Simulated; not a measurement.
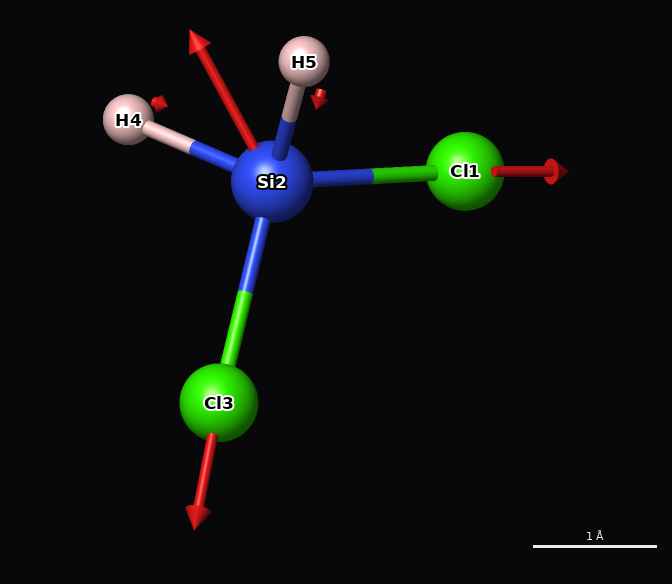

Arrows show the forces on the atoms, 0.3 Å of arrow for 1 eV/Å; forces under a tenth of the largest aren't drawn. Level of theory: r2SCAN-D4/def2-TZVPP.

### On which atom is the force largest, and how large is it?

On Si2: 3.72 eV/Å.

### Along which bond is the force strongest?

Si2–Cl3, now 1.926 Å: the forces push its atoms apart, so a first step downhill lengthens it.

List the force components in the frame of the picture (x right, y up, z towards the viewer), in eV/Å.

```tsv
atom	Fx	Fy	Fz
Cl1	2.05	0.00	−1.46
Si2	−1.77	3.27	0.11
Cl3	−0.50	−2.61	1.03
H4	0.37	−0.12	0.24
H5	−0.15	−0.55	0.08
```

Run time: the r2SCAN-D4/def2-TZVPP run behind this (5 atoms in its input) took 1.8 s on 4 threads (processor not recorded). The program was a development build.
